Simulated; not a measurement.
**BNH2F2: molecular dynamics (part 1 of 2)**

- system: BNH2F2
- method: RKS B3LYP/def2-SVP

It belongs to a series of runs on one base structure; here: dynamics from the last frame of an earlier run. Figures and captions count atoms from 1; the log counts them from 0 in places.

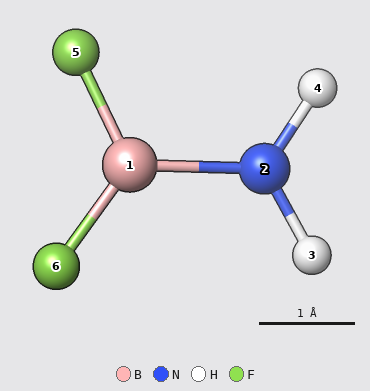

The input geometry (ball-and-stick view, seen on its broad side; atoms are numbered from 1 in the order of the input). Bond lengths as drawn: B–F 1.32 Å, B–N 1.44 Å and H–N 1.03 to 1.04 Å.

**Input file**
```yaml
crystal:
  periodic: [false, false, false]
  atoms:
    - { symbol: B, position_ang: [0.434874, -0.135994, 0.043409] }
    - { symbol: "N", position_ang: [0.363505, -0.55949, 1.419981] }
    - { symbol: H, position_ang: [-0.517851, -0.95879, 1.795879] }
    - { symbol: H, position_ang: [1.162284, -0.48439, 2.066591] }
    - { symbol: F, position_ang: [1.623942, 0.246018, -0.376064] }
    - { symbol: F, position_ang: [-0.51771, -0.339931, -0.849126] }
basis:
  gaussian: { orbitals: def2-SVP }
hamiltonian:
  xc: b3lyp
md:
  timestep: 0.5
  n_steps: 166
  ensemble: nvt_langevin
  temperature: 700.0
  initial_velocities: maxwell_boltzmann
  seed: 67232
  friction: 0.02
```

Hardware: 1 thread of Arm Neoverse V1, 24 GiB of memory available, shared host.

Launched with:
```bash
dft run input.yaml --threads 1 --pin off --max-ram 2048MiB --backend cpu --events-out ev --progress --plain --runs-dir out
```

**What the program printed**
```
Engine: dft, aarch64-unknown-linux-gnu
Functional definition: B3LYP
  parameter a0 = 0.2
  parameter ax = 0.72
  parameter ac = 0.81
  exchange = (1 - a0 - ax)*slater_x + ax*b88_x + a0*exact_x
  correlation = (1 - ac)*vwn_rpa_c + ac*lyp_c
713 factors; integrals over basis functions are off by at most 3.5e-4 eV
mean field evaluation 1: about -7625.2612 eV, gradient 5.9e1 eV
mean field evaluation 2: about -7618.9006 eV, gradient 7.9e1 eV
mean field evaluation 4: about -7631.3505 eV, gradient 3.2e0 eV
mean field evaluation 8: about -7631.3646 eV, gradient 1.4e-2 eV
mean field -7631.36464864 eV, -280.4474781127 hartree, gradient 9.0e-5 eV, S^2 0.000000; 0 other end points of the search recorded, 0 dependent functions left out
the calculation of the forces begins
reference -7631.36483101 eV, -280.4474848147 hartree; 16, 16 occupied and 50, 50 virtual orbitals, 713 factors
md step     0: t =     0.00 fs  T =   583.3 K  F+E_penalty+E_count = -7631.36464864 eV  E_kin = 0.452410 eV  (22 SCF iters)
these checks for a lower state are left out or cut short: starts, cluster_reference, orbital_swaps, neighbouring_geometries, increment
713 factors; integrals over basis functions are off by at most 3.5e-4 eV
mean field evaluation 16: about -7631.3692 eV, gradient 5.1e-6 eV
mean field -7631.36915753 eV, -280.4476438116 hartree, gradient 4.3e-5 eV, S^2 0.000000; 0 other end points of the search recorded, 0 dependent functions left out
the calculation of the forces begins
reference -7631.36934024 eV, -280.4476505259 hartree; 16, 16 occupied and 50, 50 virtual orbitals, 713 factors
md step     1: t =     0.50 fs  T =   573.0 K  F+E_penalty+E_count = -7631.36915753 eV  E_kin = 0.444428 eV  (24 SCF iters)
[... from here on the SCF iterations and repeated set-up lines of each step are left out, up to the last step ...]
md step     2: t =     1.00 fs  T =   592.2 K  F+E_penalty+E_count = -7631.37118551 eV  E_kin = 0.459254 eV  (24 SCF iters)
md step     3: t =     1.50 fs  T =   647.7 K  F+E_penalty+E_count = -7631.37137789 eV  E_kin = 0.502355 eV  (24 SCF iters)
md step     4: t =     2.00 fs  T =   660.1 K  F+E_penalty+E_count = -7631.36828038 eV  E_kin = 0.511985 eV  (24 SCF iters)
md step     5: t =     2.50 fs  T =   664.6 K  F+E_penalty+E_count = -7631.36033975 eV  E_kin = 0.515472 eV  (24 SCF iters)
md step     6: t =     3.00 fs  T =   578.9 K  F+E_penalty+E_count = -7631.34757622 eV  E_kin = 0.448991 eV  (23 SCF iters)
md step     7: t =     3.50 fs  T =   531.5 K  F+E_penalty+E_count = -7631.33501051 eV  E_kin = 0.412204 eV  (24 SCF iters)
md step     8: t =     4.00 fs  T =   560.7 K  F+E_penalty+E_count = -7631.32409006 eV  E_kin = 0.434819 eV  (24 SCF iters)
md step     9: t =     4.50 fs  T =   533.5 K  F+E_penalty+E_count = -7631.30960559 eV  E_kin = 0.413751 eV  (24 SCF iters)
md step    10: t =     5.00 fs  T =   549.9 K  F+E_penalty+E_count = -7631.29061285 eV  E_kin = 0.426482 eV  (24 SCF iters)
md step    11: t =     5.50 fs  T =   477.5 K  F+E_penalty+E_count = -7631.26832792 eV  E_kin = 0.370318 eV  (24 SCF iters)
md step    12: t =     6.00 fs  T =   423.7 K  F+E_penalty+E_count = -7631.24669860 eV  E_kin = 0.328584 eV  (25 SCF iters)
md step    13: t =     6.50 fs  T =   418.6 K  F+E_penalty+E_count = -7631.22689889 eV  E_kin = 0.324670 eV  (25 SCF iters)
md step    14: t =     7.00 fs  T =   422.9 K  F+E_penalty+E_count = -7631.21536439 eV  E_kin = 0.327960 eV  (25 SCF iters)
md step    15: t =     7.50 fs  T =   431.4 K  F+E_penalty+E_count = -7631.22057301 eV  E_kin = 0.334566 eV  (24 SCF iters)
md step    16: t =     8.00 fs  T =   429.4 K  F+E_penalty+E_count = -7631.24017179 eV  E_kin = 0.333061 eV  (25 SCF iters)
md step    17: t =     8.50 fs  T =   514.7 K  F+E_penalty+E_count = -7631.27004588 eV  E_kin = 0.399209 eV  (24 SCF iters)
md step    18: t =     9.00 fs  T =   530.6 K  F+E_penalty+E_count = -7631.30421505 eV  E_kin = 0.411518 eV  (24 SCF iters)
md step    19: t =     9.50 fs  T =   545.7 K  F+E_penalty+E_count = -7631.33303323 eV  E_kin = 0.423231 eV  (23 SCF iters)
md step    20: t =    10.00 fs  T =   520.9 K  F+E_penalty+E_count = -7631.35121765 eV  E_kin = 0.404007 eV  (22 SCF iters)
md step    21: t =    10.50 fs  T =   532.8 K  F+E_penalty+E_count = -7631.35858870 eV  E_kin = 0.413253 eV  (23 SCF iters)
md step    22: t =    11.00 fs  T =   567.1 K  F+E_penalty+E_count = -7631.35537583 eV  E_kin = 0.439856 eV  (22 SCF iters)
md step    23: t =    11.50 fs  T =   679.8 K  F+E_penalty+E_count = -7631.34201440 eV  E_kin = 0.527212 eV  (23 SCF iters)
md step    24: t =    12.00 fs  T =   606.1 K  F+E_penalty+E_count = -7631.32830294 eV  E_kin = 0.470091 eV  (23 SCF iters)
md step    25: t =    12.50 fs  T =   599.1 K  F+E_penalty+E_count = -7631.31979982 eV  E_kin = 0.464662 eV  (24 SCF iters)
md step    26: t =    13.00 fs  T =   529.9 K  F+E_penalty+E_count = -7631.31150013 eV  E_kin = 0.411001 eV  (24 SCF iters)
md step    27: t =    13.50 fs  T =   571.3 K  F+E_penalty+E_count = -7631.30800223 eV  E_kin = 0.443073 eV  (25 SCF iters)
md step    28: t =    14.00 fs  T =   633.4 K  F+E_penalty+E_count = -7631.31046415 eV  E_kin = 0.491261 eV  (24 SCF iters)
md step    29: t =    14.50 fs  T =   586.2 K  F+E_penalty+E_count = -7631.30887772 eV  E_kin = 0.454595 eV  (24 SCF iters)
md step    30: t =    15.00 fs  T =   528.6 K  F+E_penalty+E_count = -7631.29744846 eV  E_kin = 0.409970 eV  (24 SCF iters)
md step    31: t =    15.50 fs  T =   485.8 K  F+E_penalty+E_count = -7631.27964101 eV  E_kin = 0.376751 eV  (23 SCF iters)
md step    32: t =    16.00 fs  T =   401.9 K  F+E_penalty+E_count = -7631.26072360 eV  E_kin = 0.311706 eV  (24 SCF iters)
md step    33: t =    16.50 fs  T =   509.7 K  F+E_penalty+E_count = -7631.24649180 eV  E_kin = 0.395311 eV  (25 SCF iters)
md step    34: t =    17.00 fs  T =   499.6 K  F+E_penalty+E_count = -7631.24007630 eV  E_kin = 0.387464 eV  (25 SCF iters)
md step    35: t =    17.50 fs  T =   524.6 K  F+E_penalty+E_count = -7631.24553006 eV  E_kin = 0.406876 eV  (24 SCF iters)
md step    36: t =    18.00 fs  T =   491.9 K  F+E_penalty+E_count = -7631.26208072 eV  E_kin = 0.381511 eV  (24 SCF iters)
md step    37: t =    18.50 fs  T =   550.2 K  F+E_penalty+E_count = -7631.28677541 eV  E_kin = 0.426712 eV  (23 SCF iters)
md step    38: t =    19.00 fs  T =   645.1 K  F+E_penalty+E_count = -7631.31359528 eV  E_kin = 0.500327 eV  (24 SCF iters)
md step    39: t =    19.50 fs  T =   647.6 K  F+E_penalty+E_count = -7631.32869140 eV  E_kin = 0.502265 eV  (24 SCF iters)
md step    40: t =    20.00 fs  T =   689.3 K  F+E_penalty+E_count = -7631.32465960 eV  E_kin = 0.534628 eV  (24 SCF iters)
md step    41: t =    20.50 fs  T =   646.9 K  F+E_penalty+E_count = -7631.30614705 eV  E_kin = 0.501740 eV  (24 SCF iters)
md step    42: t =    21.00 fs  T =   585.0 K  F+E_penalty+E_count = -7631.28238511 eV  E_kin = 0.453706 eV  (24 SCF iters)
md step    43: t =    21.50 fs  T =   553.2 K  F+E_penalty+E_count = -7631.26552775 eV  E_kin = 0.429021 eV  (24 SCF iters)
md step    44: t =    22.00 fs  T =   519.0 K  F+E_penalty+E_count = -7631.26451329 eV  E_kin = 0.402522 eV  (25 SCF iters)
md step    45: t =    22.50 fs  T =   482.5 K  F+E_penalty+E_count = -7631.27542845 eV  E_kin = 0.374189 eV  (24 SCF iters)
md step    46: t =    23.00 fs  T =   497.5 K  F+E_penalty+E_count = -7631.28815416 eV  E_kin = 0.385830 eV  (24 SCF iters)
md step    47: t =    23.50 fs  T =   491.7 K  F+E_penalty+E_count = -7631.29399040 eV  E_kin = 0.381329 eV  (23 SCF iters)
md step    48: t =    24.00 fs  T =   471.5 K  F+E_penalty+E_count = -7631.28762139 eV  E_kin = 0.365714 eV  (24 SCF iters)
md step    49: t =    24.50 fs  T =   416.9 K  F+E_penalty+E_count = -7631.26848414 eV  E_kin = 0.323300 eV  (24 SCF iters)
md step    50: t =    25.00 fs  T =   391.7 K  F+E_penalty+E_count = -7631.23895420 eV  E_kin = 0.303791 eV  (23 SCF iters)
md step    51: t =    25.50 fs  T =   324.6 K  F+E_penalty+E_count = -7631.20291442 eV  E_kin = 0.251746 eV  (24 SCF iters)
md step    52: t =    26.00 fs  T =   282.8 K  F+E_penalty+E_count = -7631.17188767 eV  E_kin = 0.219344 eV  (23 SCF iters)
md step    53: t =    26.50 fs  T =   273.9 K  F+E_penalty+E_count = -7631.16484005 eV  E_kin = 0.212444 eV  (23 SCF iters)
md step    54: t =    27.00 fs  T =   250.6 K  F+E_penalty+E_count = -7631.18362594 eV  E_kin = 0.194377 eV  (24 SCF iters)
md step    55: t =    27.50 fs  T =   312.7 K  F+E_penalty+E_count = -7631.21894314 eV  E_kin = 0.242523 eV  (24 SCF iters)
md step    56: t =    28.00 fs  T =   363.6 K  F+E_penalty+E_count = -7631.26156405 eV  E_kin = 0.281990 eV  (24 SCF iters)
md step    57: t =    28.50 fs  T =   456.2 K  F+E_penalty+E_count = -7631.29687705 eV  E_kin = 0.353779 eV  (23 SCF iters)
md step    58: t =    29.00 fs  T =   431.7 K  F+E_penalty+E_count = -7631.31039169 eV  E_kin = 0.334803 eV  (23 SCF iters)
md step    59: t =    29.50 fs  T =   455.7 K  F+E_penalty+E_count = -7631.29843891 eV  E_kin = 0.353395 eV  (23 SCF iters)
md step    60: t =    30.00 fs  T =   427.5 K  F+E_penalty+E_count = -7631.27147486 eV  E_kin = 0.331574 eV  (24 SCF iters)
md step    61: t =    30.50 fs  T =   429.4 K  F+E_penalty+E_count = -7631.25196999 eV  E_kin = 0.332987 eV  (24 SCF iters)
md step    62: t =    31.00 fs  T =   483.7 K  F+E_penalty+E_count = -7631.25469120 eV  E_kin = 0.375110 eV  (24 SCF iters)
md step    63: t =    31.50 fs  T =   466.1 K  F+E_penalty+E_count = -7631.27429482 eV  E_kin = 0.361452 eV  (25 SCF iters)
md step    64: t =    32.00 fs  T =   531.1 K  F+E_penalty+E_count = -7631.29770418 eV  E_kin = 0.411920 eV  (25 SCF iters)
md step    65: t =    32.50 fs  T =   465.9 K  F+E_penalty+E_count = -7631.31457968 eV  E_kin = 0.361351 eV  (25 SCF iters)
md step    66: t =    33.00 fs  T =   561.1 K  F+E_penalty+E_count = -7631.32276183 eV  E_kin = 0.435203 eV  (24 SCF iters)
md step    67: t =    33.50 fs  T =   621.2 K  F+E_penalty+E_count = -7631.32507160 eV  E_kin = 0.481785 eV  (24 SCF iters)
md step    68: t =    34.00 fs  T =   576.2 K  F+E_penalty+E_count = -7631.32301956 eV  E_kin = 0.446890 eV  (24 SCF iters)
md step    69: t =    34.50 fs  T =   536.4 K  F+E_penalty+E_count = -7631.31668044 eV  E_kin = 0.415991 eV  (25 SCF iters)
md step    70: t =    35.00 fs  T =   470.1 K  F+E_penalty+E_count = -7631.30694707 eV  E_kin = 0.364593 eV  (25 SCF iters)
md step    71: t =    35.50 fs  T =   472.8 K  F+E_penalty+E_count = -7631.29834220 eV  E_kin = 0.366649 eV  (25 SCF iters)
md step    72: t =    36.00 fs  T =   494.2 K  F+E_penalty+E_count = -7631.29617958 eV  E_kin = 0.383291 eV  (25 SCF iters)
md step    73: t =    36.50 fs  T =   491.3 K  F+E_penalty+E_count = -7631.30384566 eV  E_kin = 0.381043 eV  (23 SCF iters)
md step    74: t =    37.00 fs  T =   569.7 K  F+E_penalty+E_count = -7631.31981211 eV  E_kin = 0.441814 eV  (24 SCF iters)
md step    75: t =    37.50 fs  T =   628.4 K  F+E_penalty+E_count = -7631.33408673 eV  E_kin = 0.487394 eV  (23 SCF iters)
md step    76: t =    38.00 fs  T =   649.3 K  F+E_penalty+E_count = -7631.33960398 eV  E_kin = 0.503556 eV  (23 SCF iters)
md step    77: t =    38.50 fs  T =   584.8 K  F+E_penalty+E_count = -7631.33919516 eV  E_kin = 0.453545 eV  (24 SCF iters)
md step    78: t =    39.00 fs  T =   575.9 K  F+E_penalty+E_count = -7631.33794320 eV  E_kin = 0.446676 eV  (24 SCF iters)
md step    79: t =    39.50 fs  T =   592.0 K  F+E_penalty+E_count = -7631.33688584 eV  E_kin = 0.459145 eV  (23 SCF iters)
md step    80: t =    40.00 fs  T =   610.2 K  F+E_penalty+E_count = -7631.33869882 eV  E_kin = 0.473276 eV  (24 SCF iters)
md step    81: t =    40.50 fs  T =   649.6 K  F+E_penalty+E_count = -7631.33967569 eV  E_kin = 0.503785 eV  (24 SCF iters)
md step    82: t =    41.00 fs  T =   664.9 K  F+E_penalty+E_count = -7631.33297216 eV  E_kin = 0.515640 eV  (25 SCF iters)
md step    83: t =    41.50 fs  T =   702.7 K  F+E_penalty+E_count = -7631.31971444 eV  E_kin = 0.544965 eV  (25 SCF iters)
md step    84: t =    42.00 fs  T =   698.7 K  F+E_penalty+E_count = -7631.30212428 eV  E_kin = 0.541906 eV  (24 SCF iters)
md step    85: t =    42.50 fs  T =   645.3 K  F+E_penalty+E_count = -7631.28365580 eV  E_kin = 0.500438 eV  (24 SCF iters)
md step    86: t =    43.00 fs  T =   583.6 K  F+E_penalty+E_count = -7631.26800726 eV  E_kin = 0.452592 eV  (24 SCF iters)
md step    87: t =    43.50 fs  T =   569.8 K  F+E_penalty+E_count = -7631.25537893 eV  E_kin = 0.441940 eV  (24 SCF iters)
md step    88: t =    44.00 fs  T =   507.0 K  F+E_penalty+E_count = -7631.24717617 eV  E_kin = 0.393174 eV  (25 SCF iters)
md step    89: t =    44.50 fs  T =   481.0 K  F+E_penalty+E_count = -7631.24430606 eV  E_kin = 0.373068 eV  (24 SCF iters)
md step    90: t =    45.00 fs  T =   460.6 K  F+E_penalty+E_count = -7631.24959099 eV  E_kin = 0.357242 eV  (24 SCF iters)
md step    91: t =    45.50 fs  T =   519.0 K  F+E_penalty+E_count = -7631.26451110 eV  E_kin = 0.402507 eV  (24 SCF iters)
md step    92: t =    46.00 fs  T =   519.1 K  F+E_penalty+E_count = -7631.29059879 eV  E_kin = 0.402581 eV  (25 SCF iters)
md step    93: t =    46.50 fs  T =   518.5 K  F+E_penalty+E_count = -7631.32225870 eV  E_kin = 0.402116 eV  (25 SCF iters)
md step    94: t =    47.00 fs  T =   572.2 K  F+E_penalty+E_count = -7631.34900867 eV  E_kin = 0.443773 eV  (23 SCF iters)
md step    95: t =    47.50 fs  T =   606.5 K  F+E_penalty+E_count = -7631.36515380 eV  E_kin = 0.470340 eV  (24 SCF iters)
md step    96: t =    48.00 fs  T =   583.7 K  F+E_penalty+E_count = -7631.36778309 eV  E_kin = 0.452664 eV  (24 SCF iters)
md step    97: t =    48.50 fs  T =   531.2 K  F+E_penalty+E_count = -7631.36279086 eV  E_kin = 0.411958 eV  (23 SCF iters)
md step    98: t =    49.00 fs  T =   554.0 K  F+E_penalty+E_count = -7631.36144303 eV  E_kin = 0.429683 eV  (24 SCF iters)
md step    99: t =    49.50 fs  T =   629.2 K  F+E_penalty+E_count = -7631.37056237 eV  E_kin = 0.487982 eV  (24 SCF iters)
md step   100: t =    50.00 fs  T =   677.3 K  F+E_penalty+E_count = -7631.38831689 eV  E_kin = 0.525274 eV  (23 SCF iters)
md step   101: t =    50.50 fs  T =   672.4 K  F+E_penalty+E_count = -7631.39900158 eV  E_kin = 0.521450 eV  (24 SCF iters)
md step   102: t =    51.00 fs  T =   705.5 K  F+E_penalty+E_count = -7631.39398689 eV  E_kin = 0.547123 eV  (24 SCF iters)
md step   103: t =    51.50 fs  T =   695.6 K  F+E_penalty+E_count = -7631.37492173 eV  E_kin = 0.539453 eV  (23 SCF iters)
md step   104: t =    52.00 fs  T =   675.0 K  F+E_penalty+E_count = -7631.34169695 eV  E_kin = 0.523486 eV  (23 SCF iters)
md step   105: t =    52.50 fs  T =   682.3 K  F+E_penalty+E_count = -7631.29605813 eV  E_kin = 0.529128 eV  (24 SCF iters)
md step   106: t =    53.00 fs  T =   736.1 K  F+E_penalty+E_count = -7631.24726279 eV  E_kin = 0.570920 eV  (24 SCF iters)
md step   107: t =    53.50 fs  T =   742.2 K  F+E_penalty+E_count = -7631.20415904 eV  E_kin = 0.575652 eV  (25 SCF iters)
md step   108: t =    54.00 fs  T =   595.2 K  F+E_penalty+E_count = -7631.17974835 eV  E_kin = 0.461601 eV  (25 SCF iters)
md step   109: t =    54.50 fs  T =   578.0 K  F+E_penalty+E_count = -7631.17783011 eV  E_kin = 0.448293 eV  (24 SCF iters)
md step   110: t =    55.00 fs  T =   572.3 K  F+E_penalty+E_count = -7631.18830147 eV  E_kin = 0.443842 eV  (25 SCF iters)
md step   111: t =    55.50 fs  T =   529.5 K  F+E_penalty+E_count = -7631.20810241 eV  E_kin = 0.410622 eV  (25 SCF iters)
md step   112: t =    56.00 fs  T =   618.9 K  F+E_penalty+E_count = -7631.22766252 eV  E_kin = 0.480000 eV  (23 SCF iters)
md step   113: t =    56.50 fs  T =   660.3 K  F+E_penalty+E_count = -7631.23923501 eV  E_kin = 0.512084 eV  (24 SCF iters)
md step   114: t =    57.00 fs  T =   710.4 K  F+E_penalty+E_count = -7631.24311295 eV  E_kin = 0.550957 eV  (24 SCF iters)
md step   115: t =    57.50 fs  T =   649.7 K  F+E_penalty+E_count = -7631.24032565 eV  E_kin = 0.503917 eV  (24 SCF iters)
md step   116: t =    58.00 fs  T =   688.6 K  F+E_penalty+E_count = -7631.23861814 eV  E_kin = 0.534077 eV  (24 SCF iters)
md step   117: t =    58.50 fs  T =   791.6 K  F+E_penalty+E_count = -7631.24656780 eV  E_kin = 0.613956 eV  (24 SCF iters)
md step   118: t =    59.00 fs  T =   842.5 K  F+E_penalty+E_count = -7631.26121370 eV  E_kin = 0.653374 eV  (24 SCF iters)
md step   119: t =    59.50 fs  T =   797.0 K  F+E_penalty+E_count = -7631.27623920 eV  E_kin = 0.618130 eV  (24 SCF iters)
md step   120: t =    60.00 fs  T =   734.5 K  F+E_penalty+E_count = -7631.29070008 eV  E_kin = 0.569648 eV  (23 SCF iters)
md step   121: t =    60.50 fs  T =   740.7 K  F+E_penalty+E_count = -7631.30047722 eV  E_kin = 0.574470 eV  (24 SCF iters)
md step   122: t =    61.00 fs  T =   789.6 K  F+E_penalty+E_count = -7631.29800021 eV  E_kin = 0.612404 eV  (24 SCF iters)
md step   123: t =    61.50 fs  T =   769.9 K  F+E_penalty+E_count = -7631.28403752 eV  E_kin = 0.597080 eV  (24 SCF iters)
md step   124: t =    62.00 fs  T =   736.4 K  F+E_penalty+E_count = -7631.26474485 eV  E_kin = 0.571102 eV  (24 SCF iters)
md step   125: t =    62.50 fs  T =   735.8 K  F+E_penalty+E_count = -7631.24525754 eV  E_kin = 0.570644 eV  (24 SCF iters)
md step   126: t =    63.00 fs  T =   678.8 K  F+E_penalty+E_count = -7631.23266543 eV  E_kin = 0.526413 eV  (24 SCF iters)
md step   127: t =    63.50 fs  T =   707.0 K  F+E_penalty+E_count = -7631.23104112 eV  E_kin = 0.548288 eV  (24 SCF iters)
md step   128: t =    64.00 fs  T =   633.8 K  F+E_penalty+E_count = -7631.23569668 eV  E_kin = 0.491513 eV  (23 SCF iters)
md step   129: t =    64.50 fs  T =   685.8 K  F+E_penalty+E_count = -7631.24181105 eV  E_kin = 0.531862 eV  (24 SCF iters)
md step   130: t =    65.00 fs  T =   738.5 K  F+E_penalty+E_count = -7631.24587792 eV  E_kin = 0.572720 eV  (24 SCF iters)
md step   131: t =    65.50 fs  T =   695.5 K  F+E_penalty+E_count = -7631.23811587 eV  E_kin = 0.539408 eV  (24 SCF iters)
```

Timing: the B3LYP/def2-SVP dynamics run behind this (6 atoms in its input) needed 4.5 min (wall time) on one thread of Arm Neoverse V1. The machine was shared, and the program was a development build.
